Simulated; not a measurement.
# Geometry relaxation, with input and output: Au (part 1 of 2)

Au (slab, 3 atoms in the cell), computed with DFT, PBE, plane waves, PAW, no spin polarisation.

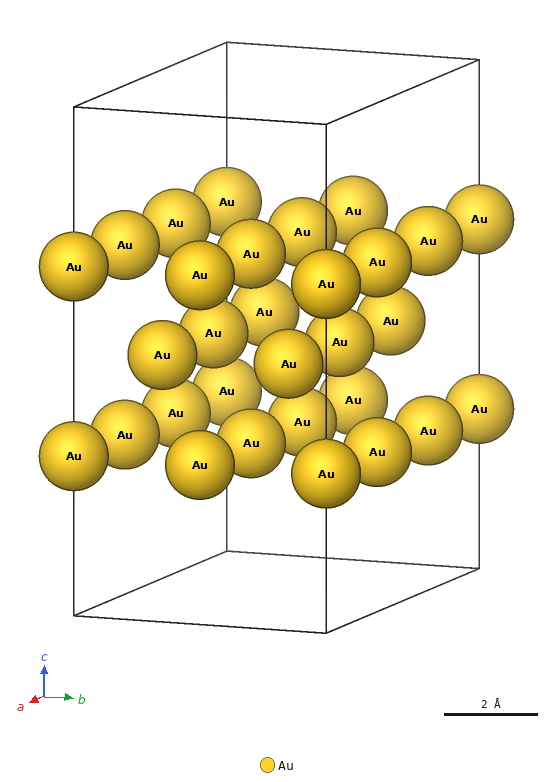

*The input geometry (spheres-only view of the 3 × 2 repeat of the cell, with the vacuum cut short, seen slightly off an axis).*

## Input
```yaml
crystal:
  lattice:
    - [2.9400990585, 0.0, 0.0]
    - [0.0, 2.9400990585, 0.0]
    - [0.0, 0.0, 20.1579]
  atoms:
    - { symbol: Au, position: [0.0, 0.0, 0.3968660435] }
    - { symbol: Au, position: [0.5, 0.5, 0.5] }
    - { symbol: Au, position: [0.0, 0.0, 0.6031339565] }
kpoints:
  mp_grid: { grid: [12, 12, 1] }
scf:
  occupations: { method: methfessel_paxton, width: 0.2 }
hamiltonian:
  xc: pbe
  pseudopotentials: { kind: paw }
output:
  forces: true
  stress: true
  eigenvalues: true
  write_density: true
  write_potential: true
  elf: true
  volumetric_format: npy
relax:
  f_tol: 0.01
  max_steps: 40
efield:
  axis: 3
  amplitude: 0
  dipole_correction: true
```

Run on 1 thread of Intel Xeon (Sapphire Rapids), 64 GiB of memory available, shared host.

Command:
```bash
dft run input.yaml --threads 1 --pin off --max-ram 3584MiB --backend cpu --events-out ev --progress --plain --runs-dir out
```

## What the program printed
```
Warning: output.stress: scf.convergence.dr2_threshold = 1e-7 eV (the SCF's general default) is looser than the 3e-10 eV advised for a printed stress (1e-10 eV for each atom of the cell: 3). What an SCF threshold leaves in a stress goes as its square root, and in the free energy as the threshold itself, and one threshold admits the most on a small cell: of the crystals measured, under no hybrid functional and no lock of the moments, on runs that ended without the residual-converged pass, on stresses that held no estimate of that error, the worst erred by over 100 MPa in a component at 1e-7 eV an atom and by under 5 at 1e-10. Every solve of this run answers to scf.convergence.dr2_threshold, and the tensor of one is reported: a single SCF on the reported geometry and on this run's grids (its basis.xc_grid and basis.ecutrho_ratio typed), with scf.convergence.dr2_threshold at 3e-10 eV or tighter, prints it and tightens no other solve. Else set scf.convergence.dr2_threshold to 3e-10 eV or tighter. The threshold is an SCF's pass mark: one that does not reach it within its budget of iterations ends unconverged, or closes short of it on a stop that the run arms, and scf.convergence.dr2_threshold's page says what that costs each kind of run
The last accepted step is kept in [file] (removed where the run ends without a failure and the disk answers)
Engine: dft, x86_64-unknown-linux-gnu
Pseudopotentials: kind: paw
Pseudopotential: Au, paw, valence charge 19, recommended cutoff 420 eV (normal), Au.paw
Functional definition: PBE
  parameter kappa = 0.804
  parameter beta = 0.06672455060314922
  exchange = pbe_x(kappa = kappa, mu = beta*pi^2/3)
  correlation = pbe_c(beta = beta)
Crystal: 3 atoms, lattice volume = 174.249 Å³
Basis set: ecut = 420 eV, 3303 PW (Γ), exchange–correlation on 40×40×270 points (8 copies of the dense FFT grid, shifted against one another)
Bands: 35, of which v1, the nominal top of the filled ones, is band 29 counted from 1 (28 counted from 0)
Symmetry: 8 space group operations
k-points: 28 of 144
Non-local potential: Au, projectors of the file, l = 0: 3, l = 1: 2, l = 2: 2, l = 3: 1
PAW form: soft (Blöchl's): semilocal exchange-correlation on the pseudo side does not see the compensation charge
PAW one-centre angular grid: Au, 590 points (default); XC on 64 Gauss nodes
Initial density: superposition of atomic densities (neutral atoms: chi_scale 0, normalization atom), corrected by the library's trained network
Initial wavefunctions: pseudopotential atomic-orbital guess
Functional: x = pbe(κ = 0.804, μ = 0.2195149727645171), c = pbe(β = 0.06672455060314922)
SCF iter   1: F=—  HF=-39447.004032 eV  |F-HF|=—  |Δ(HF+E_count)|=         —  Δρ=2.53e-3  dr2=6.55e-2  ethr=1.77e-3  p=0.000 e·Å  D=1.49e-13 V/Å  ΔV_dip=-0.00 eV  dr2_dipole=4.35e-8  V_vac-E_F(+/−)=4.92/4.92 eV  ⟨swp⟩=7.5  Hψ=4344  notcnv=0
efield: sawtooth ramp at fractional position 0.9500 (placed from the atoms, in the widest stretch of the axis that holds none; the zero of the levels goes with the place), width 0.1000; the density the first Hamiltonian is built on has a dipole p = 0.000 e·Å; the dipole correction subtracts the counter field D = 1.49e-13 V/Å, which shifts the + side's vacuum level by -0.00 eV against the − side's; the planar-averaged density in the ramp window peaks in size at 4.1e-5 e/Å³
preconditioner: auto → LDOS  [insulator: Δε(μ)=0.160 eV  Ē_g=8.472 eV  σ=0.200 eV  W_gap=0.62  n_scr=34 (ndim 8)  ℏωp=16.2 eV  f_vac=0.622  D(μ)=1.24/eV (n_scr^D=6)  ε∞_Penn≈4.6  β→1.0]
SCF iter   2: F=—  HF=-39447.006358 eV  |F-HF|=—  |Δ(HF+E_count)|=   2.33e-3  S|Δr|=    0.00e0  Δρ=2.33e-3  dr2=2.25e-2  ethr=1.15e-4  p=0.000 e·Å  D=7.49e-6 V/Å  ΔV_dip=-0.00 eV  dr2_dipole=3.95e-8  V_vac-E_F(+/−)=5.18/5.18 eV  ⟨swp⟩=2.0  Hψ=1742  notcnv=0  defer=26
SCF iter   3: F=—  HF=-39447.002171 eV  |F-HF|=—  |Δ(HF+E_count)|=   4.19e-3  S|Δr|=    0.00e0  Δρ=4.74e-4  dr2=6.39e-4  ethr=3.95e-5  p=0.000 e·Å  D=3.49e-6 V/Å  ΔV_dip=-0.00 eV  dr2_dipole=9.18e-9  V_vac-E_F(+/−)=5.14/5.14 eV  ⟨swp⟩=2.0  Hψ=1404  notcnv=0  defer=26
SCF iter   4: F=—  HF=-39447.002054 eV  |F-HF|=—  |Δ(HF+E_count)|=   1.17e-4  S|Δr|=    0.00e0  Δρ=1.55e-4  dr2=6.63e-5  ethr=1.12e-6  p=0.000 e·Å  D=2.30e-6 V/Å  ΔV_dip=-0.00 eV  dr2_dipole=1.08e-9  V_vac-E_F(+/−)=5.16/5.16 eV  ⟨swp⟩=2.9  Hψ=2065  notcnv=0  defer=15
iter 5 did not close the SCF: its close was put off until two iterations running show no level that it waits for move by more than its bar (scf_convergence_deferred on its scf_iter line)
SCF iter   5: F=-39447.002056 eV  HF=-39447.002055 eV  |F-HF|=1.21e-6  |Δ(HF+E_count)|=   1.01e-6  S|Δr|=    0.00e0  Δρ=3.92e-5  dr2=2.37e-6  ethr=4.39e-9  p=0.000 e·Å  D=9.30e-7 V/Å  ΔV_dip=-0.00 eV  dr2_dipole=6.23e-11  V_vac-E_F(+/−)=5.17/5.17 eV  ⟨swp⟩=18.4  Hψ=9904  notcnv=0
iter 6 did not close the SCF: its close was put off until two iterations running show no level that it waits for move by more than its bar (scf_convergence_deferred on its scf_iter line)
SCF iter   6: F=-39447.002057 eV  HF=-39447.002057 eV  |F-HF|=3.42e-10  |Δ(HF+E_count)|=   1.76e-6  S|Δr|=    0.00e0  Δρ=1.16e-5  dr2=3.19e-7  ethr=4.16e-9  p=0.000 e·Å  D=3.85e-7 V/Å  ΔV_dip=-0.00 eV  dr2_dipole=7.00e-12  V_vac-E_F(+/−)=5.17/5.17 eV  ⟨swp⟩=12.7  Hψ=8233  notcnv=0
iter 7 did not close the SCF: its close was put off until two iterations running show no level that it waits for move by more than its bar (scf_convergence_deferred on its scf_iter line)
SCF iter   7: F=-39447.002057 eV  HF=-39447.002057 eV  |F-HF|=2.37e-8  |Δ(HF+E_count)|=   8.80e-8  S|Δr|=    0.00e0  Δρ=5.11e-6  dr2=5.13e-8  ethr=5.60e-10  p=0.000 e·Å  D=8.88e-8 V/Å  ΔV_dip=-0.00 eV  dr2_dipole=1.70e-13  V_vac-E_F(+/−)=5.17/5.17 eV  ⟨swp⟩=10.6  Hψ=7496  notcnv=0
SCF iter   8: F=-39447.002057 eV  HF=-39447.002057 eV  |F-HF|=2.61e-8  |Δ(HF+E_count)|=   2.15e-8  S|Δr|=    0.00e0  Δρ=1.11e-6  dr2=1.05e-9  ethr=9.00e-11  p=0.000 e·Å  D=3.21e-8 V/Å  ΔV_dip=-0.00 eV  dr2_dipole=1.36e-14  V_vac-E_F(+/−)=5.17/5.17 eV  ⟨swp⟩=9.2  Hψ=6972  notcnv=0
SCF 1 converged in 8 iterations: F = -39447.002057 eV  dr2 = 1.05e-9
  greatest PAW one-centre occupation: 1.000 electrons in one spin orbital (limit 2), on the Au atom at site 1 (counted from 0), in its partial waves of l = 0
relax step   1: F+E_penalty+E_count = -39447.00205716 eV  Δ(F+E_penalty+E_count) = +0.000e0 eV  max|allowed force component| = 1.166e-1 eV/Å  Δτ_max = 0.0000 Å  (8 SCF iters, dr2 threshold 2.50e-6 eV, accepted)
Initial density: handed on by an earlier stage of this run
Initial wavefunctions: those handed on with the density
iter 1 solved again at ethr=9.83e-6 eV; its pass at ethr=3.10e-3 eV (dr2=5.60e-3 eV) is discarded
SCF iter   1: F=—  HF=-39447.005214 eV  |F-HF|=—  |Δ(HF+E_count)|=         —  Δρ=1.94e-3  dr2=5.85e-3  ethr=9.83e-6  p=0.000 e·Å  D=3.21e-8 V/Å  ΔV_dip=-0.00 eV  dr2_dipole=1.18e-16  V_vac-E_F(+/−)=5.12/5.12 eV  ⟨swp⟩=2.9  Hψ=3911  notcnv=0  defer=39
efield: sawtooth ramp at fractional position 0.9500 (handed on by an earlier solve), width 0.1000; the density the first Hamiltonian is built on has a dipole p = 0.000 e·Å; the dipole correction subtracts the counter field D = 3.21e-8 V/Å, which shifts the + side's vacuum level by -0.00 eV against the − side's; the planar-averaged density in the ramp window peaks in size at 6.7e-6 e/Å³
preconditioner: auto → LDOS  [metal: Δε(μ)=0.014 eV  Ē_g=8.646 eV  σ=0.200 eV  W_gap=0.06  n_scr=34 (ndim 8)  ℏωp=16.2 eV  f_vac=0.626  D(μ)=1.16/eV (n_scr^D=6)  β→1.0]
SCF iter   2: F=—  HF=-39447.006497 eV  |F-HF|=—  |Δ(HF+E_count)|=   1.28e-3  S|Δr|=    0.00e0  Δρ=1.63e-3  dr2=1.24e-2  ethr=9.83e-6  p=0.000 e·Å  D=1.45e-8 V/Å  ΔV_dip=-0.00 eV  dr2_dipole=2.66e-13  V_vac-E_F(+/−)=5.17/5.17 eV  ⟨swp⟩=2.2  Hψ=1581  notcnv=0  defer=39
SCF iter   3: F=—  HF=-39447.003902 eV  |F-HF|=—  |Δ(HF+E_count)|=   2.60e-3  S|Δr|=    0.00e0  Δρ=2.45e-4  dr2=7.64e-5  ethr=9.83e-6  p=-0.000 e·Å  D=-1.73e-8 V/Å  ΔV_dip=0.00 eV  dr2_dipole=1.05e-13  V_vac-E_F(+/−)=5.13/5.13 eV  ⟨swp⟩=2.0  Hψ=1402  notcnv=0  defer=39
SCF iter   4: F=—  HF=-39447.003820 eV  |F-HF|=—  |Δ(HF+E_count)|=   8.19e-5  S|Δr|=    0.00e0  Δρ=9.41e-5  dr2=2.03e-5  ethr=1.34e-7  p=0.000 e·Å  D=5.08e-8 V/Å  ΔV_dip=-0.00 eV  dr2_dipole=1.43e-13  V_vac-E_F(+/−)=5.12/5.12 eV  ⟨swp⟩=2.4  Hψ=1704  notcnv=0  defer=39
iter 5 did not close the SCF: its close was put off until two iterations running show no level that it waits for move by more than its bar (scf_convergence_deferred on its scf_iter line)
SCF iter   5: F=-39447.003816 eV  HF=-39447.003816 eV  |F-HF|=1.97e-7  |Δ(HF+E_count)|=   4.09e-6  S|Δr|=    0.00e0  Δρ=1.45e-5  dr2=2.84e-7  ethr=1.49e-9  p=-0.000 e·Å  D=-2.17e-8 V/Å  ΔV_dip=0.00 eV  dr2_dipole=1.20e-14  V_vac-E_F(+/−)=5.12/5.12 eV  ⟨swp⟩=17.8  Hψ=9589  notcnv=0
iter 6 did not close the SCF: its close was put off until two iterations running show no level that it waits for move by more than its bar (scf_convergence_deferred on its scf_iter line)
SCF iter   6: F=-39447.003816 eV  HF=-39447.003816 eV  |F-HF|=1.58e-8  |Δ(HF+E_count)|=   2.59e-7  S|Δr|=    0.00e0  Δρ=5.96e-6  dr2=5.52e-8  ethr=4.99e-10  p=0.000 e·Å  D=1.54e-8 V/Å  ΔV_dip=-0.00 eV  dr2_dipole=1.42e-14  V_vac-E_F(+/−)=5.12/5.12 eV  ⟨swp⟩=11.1  Hψ=7610  notcnv=0
SCF iter   7: F=-39447.003816 eV  HF=-39447.003816 eV  |F-HF|=7.29e-9  |Δ(HF+E_count)|=   3.50e-8  S|Δr|=    0.00e0  Δρ=9.33e-7  dr2=1.37e-9  ethr=9.68e-11  p=-0.000 e·Å  D=-1.97e-9 V/Å  ΔV_dip=0.00 eV  dr2_dipole=4.85e-16  V_vac-E_F(+/−)=5.12/5.12 eV  ⟨swp⟩=9.9  Hψ=7127  notcnv=0
SCF 2 converged in 7 iterations: F = -39447.003816 eV  dr2 = 1.37e-9
relax step   2: F+E_penalty+E_count = -39447.00381593 eV  Δ(F+E_penalty+E_count) = -1.759e-3 eV  max|allowed force component| = 8.988e-2 eV/Å  Δτ_max = 0.0545 Å  (7 SCF iters, dr2 threshold 8.49e-7 eV, accepted)
SCF iter   1: F=—  HF=-39447.006089 eV  |F-HF|=—  |Δ(HF+E_count)|=         —  Δρ=8.28e-4  dr2=1.05e-3  ethr=1.84e-5  p=-0.000 e·Å  D=-1.97e-9 V/Å  ΔV_dip=0.00 eV  dr2_dipole=2.10e-14  V_vac-E_F(+/−)=5.14/5.14 eV  ⟨swp⟩=3.0  Hψ=2522  notcnv=0  defer=39
efield: sawtooth ramp at fractional position 0.9500 (handed on by an earlier solve), width 0.1000; the density the first Hamiltonian is built on has a dipole p = -0.000 e·Å; the dipole correction subtracts the counter field D = -1.97e-9 V/Å, which shifts the + side's vacuum level by +0.00 eV against the − side's; the planar-averaged density in the ramp window peaks in size at 1.4e-5 e/Å³
preconditioner: auto → LDOS  [metal: Δε(μ)=0.035 eV  Ē_g=8.620 eV  σ=0.200 eV  W_gap=0.15  n_scr=34 (ndim 8)  ℏωp=16.2 eV  f_vac=0.625  D(μ)=1.14/eV (n_scr^D=6)  β→1.0]
SCF iter   2: F=—  HF=-39447.006354 eV  |F-HF|=—  |Δ(HF+E_count)|=   2.65e-4  S|Δr|=    0.00e0  Δρ=6.86e-4  dr2=2.25e-3  ethr=1.85e-6  p=0.000 e·Å  D=1.13e-8 V/Å  ΔV_dip=-0.00 eV  dr2_dipole=3.31e-14  V_vac-E_F(+/−)=5.12/5.12 eV  ⟨swp⟩=2.5  Hψ=1878  notcnv=0  defer=39
SCF iter   3: F=—  HF=-39447.005907 eV  |F-HF|=—  |Δ(HF+E_count)|=   4.47e-4  S|Δr|=    0.00e0  Δρ=1.18e-4  dr2=1.79e-5  ethr=1.85e-6  p=-0.000 e·Å  D=-3.20e-10 V/Å  ΔV_dip=0.00 eV  dr2_dipole=8.75e-15  V_vac-E_F(+/−)=5.14/5.14 eV  ⟨swp⟩=2.0  Hψ=1402  notcnv=0  defer=39
SCF iter   4: F=—  HF=-39447.005835 eV  |F-HF|=—  |Δ(HF+E_count)|=   7.23e-5  S|Δr|=    0.00e0  Δρ=4.95e-5  dr2=7.11e-6  ethr=3.14e-8  p=-0.000 e·Å  D=-3.35e-8 V/Å  ΔV_dip=0.00 eV  dr2_dipole=6.88e-14  V_vac-E_F(+/−)=5.14/5.14 eV  ⟨swp⟩=3.1  Hψ=2008  notcnv=0  defer=39
iter 5 did not close the SCF: its close was put off until two iterations running show no level that it waits for move by more than its bar (scf_convergence_deferred on its scf_iter line)
SCF iter   5: F=-39447.005833 eV  HF=-39447.005833 eV  |F-HF|=6.42e-8  |Δ(HF+E_count)|=   1.39e-6  S|Δr|=    0.00e0  Δρ=6.85e-6  dr2=8.06e-8  ethr=8.86e-10  p=-0.000 e·Å  D=-4.44e-9 V/Å  ΔV_dip=0.00 eV  dr2_dipole=9.84e-19  V_vac-E_F(+/−)=5.14/5.14 eV  ⟨swp⟩=17.2  Hψ=9077  notcnv=0
iter 6 did not close the SCF: its close was put off until two iterations running show no level that it waits for move by more than its bar (scf_convergence_deferred on its scf_iter line)
SCF iter   6: F=-39447.005834 eV  HF=-39447.005833 eV  |F-HF|=1.42e-8  |Δ(HF+E_count)|=   8.48e-8  S|Δr|=    0.00e0  Δρ=2.73e-6  dr2=1.03e-8  ethr=1.41e-10  p=-0.000 e·Å  D=-7.86e-9 V/Å  ΔV_dip=0.00 eV  dr2_dipole=8.58e-16  V_vac-E_F(+/−)=5.14/5.14 eV  ⟨swp⟩=10.7  Hψ=7239  notcnv=0
SCF iter   7: F=-39447.005834 eV  HF=-39447.005834 eV  |F-HF|=1.05e-9  |Δ(HF+E_count)|=   1.76e-8  S|Δr|=    0.00e0  Δρ=5.66e-7  dr2=6.59e-10  ethr=1.81e-11  p=-0.000 e·Å  D=-3.79e-10 V/Å  ΔV_dip=0.00 eV  dr2_dipole=1.76e-16  V_vac-E_F(+/−)=5.14/5.14 eV  ⟨swp⟩=9.0  Hψ=6636  notcnv=0
SCF 3 converged in 7 iterations: F = -39447.005834 eV  dr2 = 6.59e-10
relax step   3: F+E_penalty+E_count = -39447.00583351 eV  Δ(F+E_penalty+E_count) = -2.018e-3 eV  max|allowed force component| = 1.672e-3 eV/Å  Δτ_max = 0.0231 Å  (7 SCF iters, dr2 threshold 5.05e-7 eV, accepted)
iter 1 solved again at ethr=1.38e-12 eV; its pass at ethr=3.10e-3 eV (dr2=7.86e-10 eV) is discarded
SCF iter   1: F=—  HF=-39447.005888 eV  |F-HF|=—  |Δ(HF+E_count)|=         —  Δρ=8.04e-7  dr2=8.02e-10  ethr=1.38e-12  p=-0.000 e·Å  D=-3.79e-10 V/Å  ΔV_dip=0.00 eV  dr2_dipole=1.59e-16  V_vac-E_F(+/−)=5.14/5.14 eV  ⟨swp⟩=2.5  Hψ=3301  notcnv=0
efield: sawtooth ramp at fractional position 0.9500 (handed on by an earlier solve), width 0.1000; the density the first Hamiltonian is built on has a dipole p = -0.000 e·Å; the dipole correction subtracts the counter field D = -3.79e-10 V/Å, which shifts the + side's vacuum level by +0.00 eV against the − side's; the planar-averaged density in the ramp window peaks in size at 1.4e-5 e/Å³
preconditioner: auto → LDOS  [metal: Δε(μ)=0.043 eV  Ē_g=8.616 eV  σ=0.200 eV  W_gap=0.18  n_scr=34 (ndim 8)  ℏωp=16.2 eV  f_vac=0.625  D(μ)=1.15/eV (n_scr^D=6)  β→1.0]
SCF iter   2: F=-39447.005834 eV  HF=-39447.005834 eV  |F-HF|=3.35e-10  |Δ(HF+E_count)|=   5.44e-5  S|Δr|=    0.00e0  Δρ=7.36e-7  dr2=1.01e-9  ethr=1.38e-12  p=-0.000 e·Å  D=-2.03e-9 V/Å  ΔV_dip=0.00 eV  dr2_dipole=1.29e-16  V_vac-E_F(+/−)=5.14/5.14 eV  ⟨swp⟩=10.0  Hψ=6440  notcnv=0
SCF 4 converged in 2 iterations: F = -39447.005834 eV  dr2 = 1.01e-9
relax step   4: F+E_penalty+E_count = -39447.00583351 eV  Δ(F+E_penalty+E_count) = +2.401e-10 eV  max|allowed force component| = 1.680e-3 eV/Å  Δτ_max = 0.0000 Å  (2 SCF iters, accepted)
```

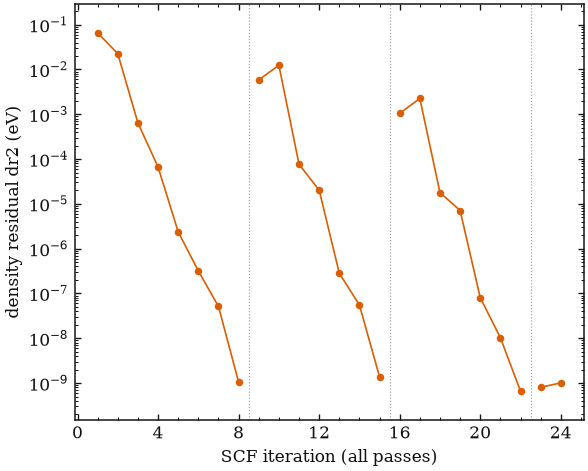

*Convergence of the self-consistent field: density residual dr2 against the SCF iteration. The dotted lines part the SCF passes of the relaxation: geometry steps, rejected trials and re-solves on a re-selected basis.*

The passes take 8, 7, 7 and 2 iterations.

The run behind this (3 atoms in its input) took 68 s of wall time on one thread of Intel Xeon Platinum 8488C (Sapphire Rapids). The machine was shared, and the program was a development build.
